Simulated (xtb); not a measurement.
Frequency calculation, with input and output: Ge2NH5ClF (part 1 of 2)

- system: Ge2NH5ClF, SMILES [F][GeH]([Cl])[NH][GeH3]
- method: GFN2-xTB (xtb 6.7.1)

The geometry was optimised with GFN2-xTB.

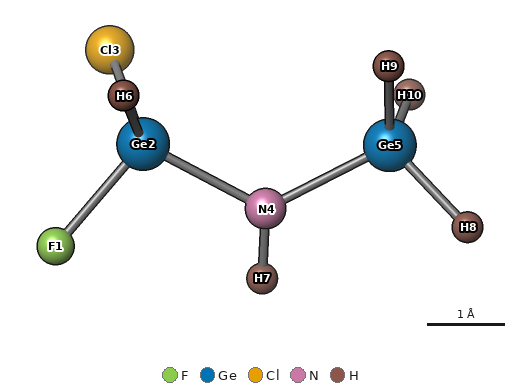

Fig. 1: The input geometry (ball-and-stick view, seen at a tilt; atoms are numbered from 1 in the order of the input). Sticks mark near contacts. Bond lengths as drawn: Cl–Ge 2.08 Å, F–Ge 1.75 Å, Ge–H 1.49 to 1.50 Å, Ge–N 1.81 to 1.82 Å and H–N 1.01 Å.

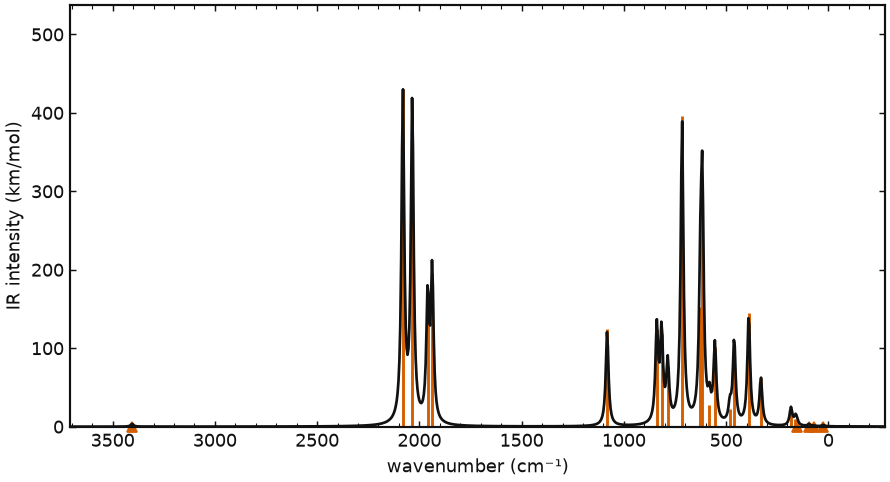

Fig. 2: Harmonic infrared spectrum, unscaled: sticks (degenerate modes added up, dark ones marked on the axis) with a Lorentzian envelope of 16 cm⁻¹ full width, scaled to the tallest stick. 24 modes from 24 to 3405 cm⁻¹, none imaginary. The strongest line is at 2081 cm⁻¹ (430 km/mol).

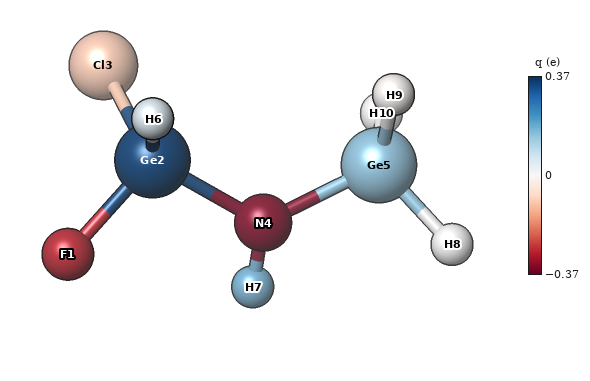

Fig. 3: Mulliken charges, as the colour of each atom (ball-and-stick view, seen at a tilt; atoms are numbered from 1 in the order of the input). By element: F −0.28, Ge +0.16 to +0.35, Cl −0.11, N −0.35 and H −0.01 to +0.19 e.

The input that produced these results follows, with the program's output.

## Input (start.xyz)
```
10

F      0.58996    -2.78812     0.69435
Ge     0.23950    -1.10964     1.06831
Cl    -1.60269    -1.10972     2.04242
N      0.24134    -0.33300    -0.56237
Ge    -0.16683     1.40878    -0.89708
H      1.38922    -0.66736     1.92371
H      0.05525    -0.97696    -1.31849
H      0.26835     1.66488    -2.30369
H      0.61731     2.21061     0.08870
H     -1.63141     1.70055    -0.73588
```

## File input.inp
```
$symmetry
   desy=0.1
$end
```

Launched with:
```bash
xtb --hess --input input.inp --gfn 2 -- start.xyz | tee out.txt
```

## Log
```
* xtb version 6.7.1
   ID    Z sym.   atoms
    1    9 F      1
    2   32 Ge     2, 5
    3   17 Cl     3
    4    7 N      4
    5    1 H      6-10

           -------------------------------------------------
          |                Calculation Setup                |
           -------------------------------------------------

          program call               : xtb --hess --input input.inp --gfn 2 -- start.xyz
          coordinate file            : start.xyz
          omp threads                :                     1

           -------------------------------------------------
          |                 G F N 2 - x T B                 |
           -------------------------------------------------

      * Hamiltonian:
        H0-scaling (s, p, d)           1.850000    2.230000    2.230000
        zeta-weighting                 0.500000
      * Dispersion:
        s8                             2.700000
        a1                             0.520000
        a2                             5.000000
        s9                             5.000000
      * Repulsion:
        kExp                           1.500000    1.000000
        rExp                           1.000000
      * Coulomb:
        alpha                          2.000000
        third order                    shell-resolved
        anisotropic                    true
        a3                             3.000000
        a5                             4.000000
        cn-shift                       1.200000
        cn-exp                         4.000000
        max-rad                        5.000000

          ...................................................
          :                      SETUP                      :
          :.................................................:
          :  # basis functions                  43          :
          :  # atomic orbitals                  40          :
          :  # shells                           18          :
          :  # electrons                        32          :
          :  max. iterations                   250          :
          :  Hamiltonian                  GFN2-xTB          :
          :  restarted?                      false          :
          :  GBSA solvation                  false          :
          :  PC potential                    false          :
          :  electronic temp.          300.0000000     K    :
          :  accuracy                    1.0000000          :
          :  -> integral cutoff          0.2500000E+02      :
          :  -> integral neglect         0.1000000E-07      :
          :  -> SCF convergence          0.1000000E-05 Eh   :
          :  -> wf. convergence          0.1000000E-03 e    :
          :  Broyden damping             0.4000000          :
          :  net charge                          0          :
          :  unpaired electrons                  0          :
          ...................................................

 iter      E             dE          RMSdq      gap      omega  full diag
   1    -18.3196314 -0.183196E+02  0.966E+00    4.73       0.0  T
   2    -18.2883757  0.312557E-01  0.902E+00    7.55       1.0  T
   3    -18.7651277 -0.476752E+00  0.595E+00    6.28       1.0  T
   4    -18.7718294 -0.670174E-02  0.258E+00    6.08       1.0  T
   5    -18.7769265 -0.509704E-02  0.114E+00    6.00       1.0  T
   6    -18.7781020 -0.117551E-02  0.691E-01    6.05       1.0  T
   7    -18.7789755 -0.873549E-03  0.101E-01    6.12       1.0  T
   8    -18.7789902 -0.146932E-04  0.621E-02    6.11       1.0  T
   9    -18.7789949 -0.464288E-05  0.274E-02    6.10       1.2  T
  10    -18.7789976 -0.272276E-05  0.129E-02    6.10       2.5  T
  11    -18.7789981 -0.485707E-06  0.492E-03    6.10       6.4  T
  12    -18.7789982 -0.953877E-07  0.105E-03    6.10      30.0  T
  13    -18.7789982 -0.147392E-08  0.639E-04    6.10      49.5  T
  14    -18.7789982 -0.984450E-09  0.409E-04    6.10      77.4  T

   *** convergence criteria satisfied after 14 iterations ***

         #    Occupation            Energy/Eh            Energy/eV
      -------------------------------------------------------------
         1        2.0000           -1.0640476             -28.9542
       ...           ...                  ...                  ...
        10        2.0000           -0.4752752             -12.9329
        11        2.0000           -0.4720027             -12.8438
        12        2.0000           -0.4624182             -12.5830
        13        2.0000           -0.4584808             -12.4759
        14        2.0000           -0.4521525             -12.3037
        15        2.0000           -0.4479617             -12.1897
        16        2.0000           -0.4088074             -11.1242 (HOMO)
        17                         -0.1846660              -5.0250 (LUMO)
        18                         -0.1513044              -4.1172
        19                         -0.1369243              -3.7259
        20                         -0.1270439              -3.4570
        21                         -0.1020307              -2.7764
       ...                                ...                  ...
        40                          1.3141680              35.7603
      -------------------------------------------------------------
                  HL-Gap            0.2241414 Eh            6.0992 eV
             Fermi-level           -0.2967367 Eh           -8.0746 eV

 SCC (total)                   0 d,  0 h,  0 min,  0.019 sec
 SCC setup                      ...        0 min,  0.000 sec (  0.808%)
 Dispersion                     ...        0 min,  0.000 sec (  0.378%)
 classical contributions        ...        0 min,  0.000 sec (  0.170%)
 integral evaluation            ...        0 min,  0.003 sec ( 15.542%)
 iterations                     ...        0 min,  0.010 sec ( 53.546%)
 molecular gradient             ...        0 min,  0.005 sec ( 28.451%)
 printout                       ...        0 min,  0.000 sec (  0.982%)

         :::::::::::::::::::::::::::::::::::::::::::::::::::::
         ::                     SUMMARY                     ::
         :::::::::::::::::::::::::::::::::::::::::::::::::::::
         :: total energy             -18.713325359948 Eh    ::
         :: gradient norm              0.000023851418 Eh/a0 ::
         :: HOMO-LUMO gap              6.099197904119 eV    ::
         ::.................................................::
         :: SCC energy               -18.778987732717 Eh    ::
         :: -> isotropic ES            0.014735649001 Eh    ::
         :: -> anisotropic ES         -0.001711169199 Eh    ::
         :: -> anisotropic XC          0.002689924396 Eh    ::
         :: -> dispersion             -0.007216767984 Eh    ::
         :: repulsion energy           0.065662372769 Eh    ::
         :: add. restraining           0.000000000000 Eh    ::
         :: total charge              -0.000000000000 e     ::
         :::::::::::::::::::::::::::::::::::::::::::::::::::::

           -------------------------------------------------
          |                Numerical Hessian                |
           -------------------------------------------------
step length          :   0.00500
SCC accuracy         :   0.30000
Hessian scale factor :   1.00000
frozen atoms in %    :   0.00000    0
RMS gradient         :   0.00002
estimated CPU  time      0.01 min

writing file <hessian>.

 projected vibrational frequencies (cm⁻¹)
eigval :       -0.00    -0.00    -0.00     0.00     0.00     0.00
eigval :       24.14    72.00    94.36   154.03   160.77   182.90
eigval :      330.03   389.38   460.43   481.51   554.75   581.54
eigval :      616.32   625.84   715.39   785.44   815.44   838.94
eigval :     1081.85  1937.36  1959.25  2034.93  2080.82  3404.69
           -------------------------------------------------
          |                Property Printout                |
           -------------------------------------------------

    * Orbital Energies and Occupations
```

Time and hardware: the xtb run behind this (10 atoms in its input) took 0.95 s of wall time on one thread of Intel Xeon at 2.7 GHz. The host was shared with other jobs, which can slow a run.
